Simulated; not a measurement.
| atom | x (Å) | y (Å) | z (Å) |
| --- | --- | --- | --- |
| B | -1.2524 | 0.4499 | -0.0423 |
| C | 0.1903 | 0.7080 | -0.3555 |
| Si | 1.0557 | -0.6607 | 0.1677 |
| F | 2.6214 | -0.8918 | 0.0616 |
| H | -2.1176 | 1.2381 | -0.2966 |
| H | -1.5729 | -0.5859 | 0.4859 |
| H | 0.5973 | 1.5937 | -0.8251 |
| H | 0.4783 | -1.8513 | 0.8043 |

Geometry: PBE0-D4/def2-TZVP.

Computed with an electronic-structure code, RKS PBE0-D4/def2-TZVPP.

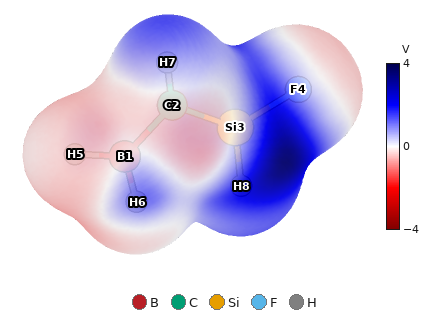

CH₄BFSi. The molecular electrostatic potential painted on the density surface at 0.004 e/bohr³, seen at a tilt; red is negative and blue positive.

Q: Where is the surface potential most negative and most positive?

A: The most negative region (about −0.7 V, or −16 kcal/mol for a unit charge) lies over H5, the most positive (about +3.6 V, or +83 kcal/mol for a unit charge) over Si3.

Time and hardware: the PBE0-D4/def2-TZVPP run behind this (8 atoms in its input) took 4.2 s (wall time) on 2 threads of Intel Xeon Platinum 8259CL. The host was shared with other jobs. The program was a development build.
